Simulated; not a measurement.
# Simulated STM of 2 layers of MgO on Au(100), part 3 of 3

Wanted: filled- and empty-state images of 2 layers of MgO on Au(100).

Plane-wave DFT, PBE-D3(BJ), built-in PAW (the session's first sound run).

So far, work function, upper face (eV): step 2 (relaxation, PBE D3(BJ)) 3.27; step 3 (images and spectra, PBE D3(BJ)) 3.26; step 4 (another functional: hamiltonian.xc = "rpbe") 3.07.

### 5. Another functional: hamiltonian.xc = "r2scan"

This step: plane-wave DFT, r2SCAN, built-in PAW; Tersoff-Hamann images, but for the change named below.

The geometry is kept and the functional is r2SCAN; other changes against the main runs: but for the change named below files, cutoff 420 → 500 and no dispersion term, which doesn't act on the electrons.

Input file input.yaml:

```yaml
crystal:
  lattice:
    - [2.97691955, 0.0, 0.0]
    - [0.0, 2.97691955, 0.0]
    - [0.0, 0.0, 27.825]
  atoms:
    - { symbol: Au, position: [0.5, 0.5, 0.3054806828] }
    - { symbol: Au, position: [0.0, 0.0, 0.3787960467] }
    - { symbol: Au, position: [0.5, 0.5, 0.4496380398] }
    - { symbol: Au, position: [0.0, 0.0, 0.5198325286] }
    - { symbol: O, position: [0.0, 0.0, 0.6122700097] }
    - { symbol: Mg, position: [0.5, 0.5, 0.6106149113] }
    - { symbol: O, position: [0.5, 0.5, 0.6888751644] }
    - { symbol: Mg, position: [0.0, 0.0, 0.6873849943] }
kpoints:
  mp_grid: { grid: [20, 20, 1] }
hamiltonian:
  xc: r2scan
scf:
  occupations: { method: fermi_dirac, width: 0.05 }
  convergence: { dr2_threshold: 1.0e-09 }
  n_extra_bands: 18
efield:
  axis: 3
  dipole_correction: true
  ramp_position: 0.97
  ramp_width: 0.06
output:
  band_densities: [{ e_range: [-0.7, 0] }, { e_range: [0, 0.7] }]
  write_potential: true
  write_density: true
  volumetric_format: npy
```

Launch:

```bash
$ dft run input.yaml --threads 4 --pin off --max-ram 6144MiB --backend cpu --events-out ev --progress --plain --runs-dir out
```

Numbers of over 12 decimals in the logs are rounded to 6 here.

The log of the run:

```text
[...]
Crystal: 8 atoms, lattice volume = 246.587 Å³
Basis set: ecut = 500 eV, 6317 PW (Γ), exchange–correlation on 96×96×864 points (64 copies of the dense FFT grid, shifted against one another)
Bands: 72, of which v1, the nominal top of the filled ones, is band 54 counted from 1 (53 counted from 0)
Symmetry: 8 space group operations
[...]
k-points: 66 of 400
[...]
SCF iter   1: F=—  HF=-57648.442334 eV  |F-HF|=—  |Δ(HF+E_count)|=         —  Δρ=9.28e-3  dr2=4.05e-1  dr2_τ=1.36e-1  ethr=1.77e-3  p=0.072 e·Å  D=5.26e-2 V/Å  ΔV_dip=-1.46 eV  dr2_dipole=5.20e-2  V_vac-E_F(+/−)=3.44/4.91 eV  ⟨swp⟩=7.6  Hψ=20895  notcnv=0  defer=461
[...]
SCF iter  13: F=-57648.547719 eV  HF=-57648.547719 eV  |F-HF|=1.12e-9  |Δ(HF+E_count)|=  2.47e-10  Δρ=1.35e-7  dr2=9.69e-10  dr2_τ=4.85e-12  ethr=1.00e-12  p=0.086 e·Å  D=6.30e-2 V/Å  ΔV_dip=-1.75 eV  dr2_dipole=3.28e-10  V_vac-E_F(+/−)=3.28/5.04 eV  ⟨swp⟩=5.2  Hψ=13890  notcnv=0
SCF 1 converged in 13 iterations: F = -57648.547719 eV  dr2 = 9.69e-10
[...]
SCF converged after 13 iterations
an eigenvalue changed by more than its tolerance at an iteration that met the thresholds in force, so the SCF went on 2 times, its first undamped step at iteration 11: the last check found none over its tolerance
Free energy (F): -57648.547719 eV
[...]
Internal energy: -57648.537750 eV  (E = F + TS)
E sigma→0 (E₀):  -57648.542735 eV
Entropy (-TS):   -0.009969 eV (-1.246 meV/atom)
Fermi energy:    4.770597 eV
Dipole field:    D = 0.062933 V/Å  (p = 0.085760 e·Å, saw-weighted, corrected)
Work function:   Φ+ = 3.2841 eV   Φ− = 5.0352 eV
[...]
--- Band table (eV; the first three rows and the last of 66) ---
  k-point 0: bands = [... 50 lower, 2.4995, 2.6129, 2.6690, 2.8100, 2.8100, 4.9216, 6.5101, 7.2637, ... 14 higher]
  k-point 1: bands = [... 50 lower, 2.5085, 2.5264, 2.6429, 2.8248, 2.9317, 5.0141, 6.6370, 7.3175, ... 14 higher]
  k-point 2: bands = [... 50 lower, 2.3500, 2.5061, 2.5997, 2.8467, 3.1602, 5.2638, 6.9645, 7.4903, ... 14 higher]
  k-point 65: bands = [... 50 lower, 2.9320, 3.3323, 6.8328, 6.8328, 9.2555, 9.2555, 9.4849, 9.4856, ... 14 higher]
--- Band densities, each state counted as filled ---
  window                                       electrons  max residual (eV)  cut levels
  e_range: [-0.7, 0]                            0.750000             1.6e-6           0
  e_range: [0, 0.7]                             0.895000             3.3e-4           0
```

Wall time 1.7 min (4 threads of Arm Neoverse V2, shared host); peak memory 2.2 GiB.

Numbers from this step:

```yaml
energy_at_zero_smearing: -57648.5427 eV
work_function_upper_face: 3.284 eV
work_function_lower_face: 5.035 eV
dipole_along_the_normal: 0.08576 e·Å
decay_constant_at_minus_0p7_v: 1.144 Å⁻¹
decay_constant_at_plus_0p7_v: 0.8486 Å⁻¹
step_between_the_vacuum_levels: -1.751 eV
```

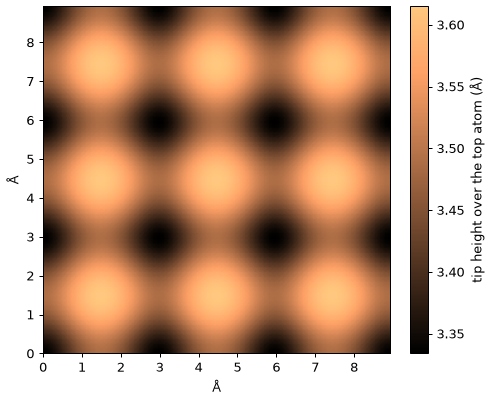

Tip height over the top atom over a1 and a2. Constant current at the density 2.185e-07 e/Å^3, sample bias -0.7 V. The cell is repeated, with its origin at the lower left corner.

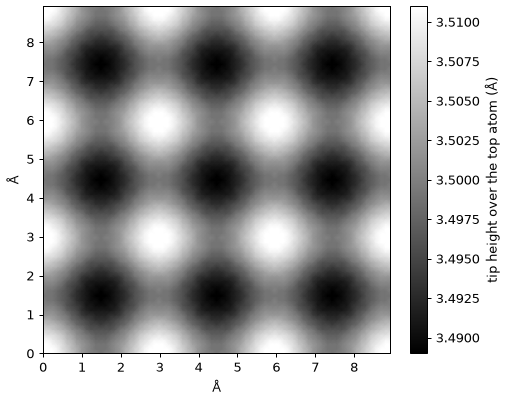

Tip height over the top atom over a1 and a2. Constant current at the density 1.021e-05 e/Å^3, sample bias +0.7 V. The cell is repeated, with its origin at the lower left corner.

The work function comes to 3.28 eV, +0.03 eV from the first level.

### 6. The same run with other settings

This step: plane-wave DFT, PBE-D3(BJ), built-in PAW; Tersoff-Hamann images.

A run with a changed input: it repeats the earlier run that gave the images with kpoints.mp_grid.grid from [20, 20, 1] to [5, 5, 1]; its output block differs too.

Changes to input.yaml since step 5:

```diff
@@ -15,5 +15,6 @@
 kpoints:
-  mp_grid: { grid: [20, 20, 1] }
+  mp_grid: { grid: [5, 5, 1] }
 hamiltonian:
-  xc: r2scan
+  xc: pbe
+  dispersion: d3bj
 scf:
```

The log of the run:

```text
[...]
Crystal: 8 atoms, lattice volume = 246.587 Å³
Basis set: ecut = 420 eV, 4681 PW (Γ)
Bands: 72, of which v1, the nominal top of the filled ones, is band 54 counted from 1 (53 counted from 0)
Symmetry: 8 space group operations
[...]
k-points: 6 of 25
[...]
SCF iter   1: F=—  HF=-57586.784999 eV  |F-HF|=—  |Δ(HF+E_count)|=         —  Δρ=3.18e-3  dr2=4.30e-1  ethr=1.77e-3  p=0.072 e·Å  D=5.26e-2 V/Å  ΔV_dip=-1.46 eV  dr2_dipole=1.30e-1  V_vac-E_F(+/−)=3.47/4.93 eV  ⟨swp⟩=7.2  Hψ=1836  notcnv=0  defer=40
[...]
SCF iter  14: F=-57586.766028 eV  HF=-57586.766028 eV  |F-HF|=1.82e-10  |Δ(HF+E_count)|=   1.70e-9  Δρ=4.52e-7  dr2=8.95e-10  ethr=1.00e-12  p=0.091 e·Å  D=6.69e-2 V/Å  ΔV_dip=-1.86 eV  dr2_dipole=6.18e-11  V_vac-E_F(+/−)=3.37/5.23 eV  ⟨swp⟩=15.2  Hψ=2249  notcnv=0
SCF 1 converged in 14 iterations: F = -57586.766028 eV  dr2 = 8.95e-10
[...]
SCF converged after 14 iterations
Free energy (F): -57586.766028 eV
[...]
Internal energy: -57586.730322 eV  (E = F + TS)
E sigma→0 (E₀):  -57586.748175 eV
Entropy (-TS):   -0.035706 eV (-4.463 meV/atom)
Fermi energy:    4.658478 eV
Dipole field:    D = 0.066867 V/Å  (p = 0.091122 e·Å, saw-weighted, corrected)
Work function:   Φ+ = 3.3690 eV   Φ− = 5.2296 eV
[...]
--- Band table (eV; the first three rows and the last of 6) ---
  k-point 0: bands = [... 50 lower, 2.7780, 2.8476, 3.1279, 3.1842, 3.1842, 4.9253, 6.3326, 7.0181, ... 14 higher]
  k-point 1: bands = [... 50 lower, 2.6378, 2.7466, 3.0199, 3.2224, 3.9000, 6.0584, 7.3784, 8.2459, ... 14 higher]
  k-point 2: bands = [... 50 lower, 2.9870, 2.9938, 3.1027, 3.3770, 5.2373, 6.3036, 7.6292, 7.9370, ... 14 higher]
  k-point 5: bands = [... 50 lower, 3.0432, 3.3779, 4.6587, 6.5015, 7.9553, 8.0681, 9.3473, 10.0190, ... 14 higher]
--- Band densities, each state counted as filled ---
  window                                       electrons  max residual (eV)  cut levels
  e_range: [-0.7, 0]                            1.280000             2.9e-6           0
  e_range: [0, 0.7]                             0.400000             1.7e-5           0
```

The job ended after 4 s (4 threads; peak memory 0.73 GiB).

```csv
quantity,this run,earlier run,difference
"work function, upper face (eV)",3.369,3.258,0.11
"work function, lower face (eV)",5.230,5.029,0.20
dipole along the normal (e·Å),0.09112,0.08672,0.0044
decay constant at -0.7 V (Å⁻¹),1.066,1.103,-0.036
"corrugation at -0.7 V, setpoint from 3.5 Å (Å)",0.1488,0.2790,-0.13
decay constant at +0.7 V (Å⁻¹),0.8320,0.8260,0.0060
"corrugation at +0.7 V, setpoint from 3.5 Å (Å)",0.02368,0.01069,0.013
```

What moves beyond 0.01 in its unit (for the dipole 0.5 % and 5e-5 e·Å, for corrugations under 0.1 Å a tenth of their size): work function, lower face (+0.2 eV), corrugation at -0.7 V, setpoint from 3.5 Å (-0.13 Å), work function, upper face (+0.11 eV), dipole along the normal (+0.0044 e·Å) and corrugation at +0.7 V, setpoint from 3.5 Å (+0.013 Å), among others.

The change shows in the results, which are not taken further.

### 7. A changed input

An input spoilt on purpose, to show how the run answers: it repeats the earlier run that gave the images with efield.amplitude to 5.0, and scf.max_iter set to 80; its output block differs too.

Changes to input.yaml since step 6:

```diff
@@ -15,3 +15,3 @@
 kpoints:
-  mp_grid: { grid: [5, 5, 1] }
+  mp_grid: { grid: [20, 20, 1] }
 hamiltonian:
@@ -23,2 +23,3 @@
   n_extra_bands: 18
+  max_iter: 80
 efield:
@@ -28,2 +29,3 @@
   ramp_width: 0.06
+  amplitude: 5.0
 output:
```

The log of the run:

```text
[...]
Crystal: 8 atoms, lattice volume = 246.587 Å³
Basis set: ecut = 420 eV, 4681 PW (Γ)
Bands: 72, of which v1, the nominal top of the filled ones, is band 54 counted from 1 (53 counted from 0)
Symmetry: 8 space group operations
[...]
k-points: 66 of 400
[...]
SCF iter   1: F=—  HF=-57602.211354 eV  |F-HF|=—  |Δ(HF+E_count)|=         —  Δρ=8.31e-2  dr2=5.25e1  ethr=3.10e-3  p=3.501 e·Å  D=2.57e0 V/Å  ΔV_dip=-71.49 eV  dr2_dipole=2.09e1  V_vac-E_F(+/−)=36.04/1.54 eV  ⟨swp⟩=13.8  Hψ=34013  notcnv=0  defer=438
[...]
SCF iter  33: F=-57594.958487 eV  HF=-57594.958487 eV  |F-HF|=2.76e-10  |Δ(HF+E_count)|=  1.46e-11  Δρ=4.15e-7  dr2=4.29e-10  ethr=1.00e-12  p=3.274 e·Å  D=2.40e0 V/Å  ΔV_dip=-66.84 eV  dr2_dipole=4.39e-11  V_vac-E_F(+/−)=37.24/-1.10 eV  ⟨swp⟩=3.2  Hψ=13908  notcnv=0
WARN: efield: at this solve's end the planar-averaged density reaches 5.34e-3 e/Å³ inside the ramp window [0.9341, 0.1956] (bound 1e-5 e/Å³); the window's nearer edge stands 3.06 Å from this solve's nearest atom along the axis. Its free energy, forces, stress, dipole, levels and responses can be off, and this figure does not tell by how much. The cell may have no vacuum along `efield.axis`. A short vacuum, a low `basis.ecutwfc` or `basis.ecutrho_ratio` and negative occupations (`scf.occupations.method`) can put density there. See the manual's quickstart, § The vacuum guard
SCF 1 converged in 33 iterations: F = -57594.958487 eV  dr2 = 4.29e-10
[...]
SCF converged after 33 iterations
Free energy (F): -57594.958487 eV
[...]
Internal energy: -57594.933268 eV  (E = F + TS)
E sigma→0 (E₀):  -57594.945878 eV
Entropy (-TS):   -0.025219 eV (-3.152 meV/atom)
Fermi energy:    2.425992 eV
Dipole field:    D = 2.402211 V/Å  (p = 3.273550 e·Å, saw-weighted, corrected)
Work function:   not extracted (applied field tilts the vacuum); planar V_es + V_field profile in the machine report
[...]
Vacuum region:   at the solve's end the planar-averaged density reaches 5.34e-3 e/Å³ inside the ramp window [0.9341, 0.1956] (bound 1e-5 e/Å³)
[...]
--- Band table (eV; the first three rows and the last of 66) ---
  k-point 0: bands = [... 50 lower, 0.7075, 0.7075, 1.1724, 2.0893, 2.3629, 2.3629, 3.7643, 5.1825, ... 14 higher]
  k-point 1: bands = [... 50 lower, 0.6659, 0.7164, 1.2680, 2.1522, 2.3052, 2.3629, 3.8405, 5.2696, ... 14 higher]
  k-point 2: bands = [... 50 lower, 0.7031, 0.7304, 1.4673, 1.9787, 2.3628, 2.4651, 4.0431, 5.5264, ... 14 higher]
  k-point 65: bands = [... 50 lower, 1.0688, 2.1957, 4.3145, 4.3145, 6.6586, 6.6586, 6.8870, 6.9520, ... 14 higher]
--- Band densities, each state counted as filled ---
  window                                       electrons  max residual (eV)  cut levels
  e_range: [-0.7, 0]                            3.880000             4.7e-6           0
  e_range: [0, 0.7]                             1.100000             1.1e-4           0
```

It took 81 s on 4 threads; peak memory 1.5 GiB; 5.3 min of CPU time.

```csv
quantity,this run,earlier run,difference
dipole along the normal (e·Å),3.274,0.08672,3.2
decay constant at -0.7 V (Å⁻¹),2.549,1.103,1.4
"corrugation at -0.7 V, setpoint from 3.5 Å (Å)",0.3030,0.2790,0.024
decay constant at +0.7 V (Å⁻¹),2.425,0.8260,1.6
"corrugation at +0.7 V, setpoint from 3.5 Å (Å)",0.1616,0.01069,0.15
```

The applied field differs between the two, so the dipoles differ in any case.

Besides the dipole, what moves beyond 0.01 in its unit (for the dipole 0.5 % and 5e-5 e·Å, for corrugations under 0.1 Å a tenth of their size): decay constant at +0.7 V (+1.6 Å⁻¹), decay constant at -0.7 V (+1.45 Å⁻¹), corrugation at +0.7 V, setpoint from 3.5 Å (+0.151 Å) and corrugation at -0.7 V, setpoint from 3.5 Å (+0.024 Å).

In so strong a field the program warns of density in the ramp of the sawtooth; these numbers are not the system's.

### 8. Results

| Item | Value |
| --- | --- |
| work function | 3.26 eV |
| filled states, sample bias -0.2 V, setpoint the mean density at 3.5 Å | corrugation 0.51 Å, highest over O |
| filled states, sample bias -0.7 V, setpoint the mean density at 3.5 Å | corrugation 0.28 Å, highest over O |
| filled states, sample bias -1.5 V, setpoint the mean density at 3.5 Å | corrugation 0.11 Å, highest over O |
| empty states, sample bias +0.2 V, setpoint the mean density at 3.5 Å | corrugation 0.012 Å, highest over Mg |
| empty states, sample bias +0.7 V, setpoint the mean density at 3.5 Å | corrugation 0.011 Å, highest over Mg |
| empty states, sample bias +1.5 V, setpoint the mean density at 3.5 Å | corrugation 0.0076 Å, too flat to name a site |

The bright spots lie over O in the filled states and over Mg in the empty states, with corrugations from 0.0076 to 0.51 Å. Between 3 and 5 Å the density falls as exp(−2κz) with κ from 0.74 to 1.24 Å⁻¹, so the current drops by a factor of 4.4 to 12 per ångström. The Tersoff-Hamann model takes an s-wave tip and leaves out forces between tip and sample. The metal is strained in the plane to fit the layer, and one registry was run. Spin-orbit coupling is left out, which matters for the bands of elements this heavy.

[Logs are printed without paths, hosts, clocks, repeated set-up lines and the standing remarks that a program may print on its own settings, such as how far it seeks lower states.]

[Hosts, paths, dates, database ids (printed as entryN), source tags and the programs' standing remarks are cut or masked in the printed files.]
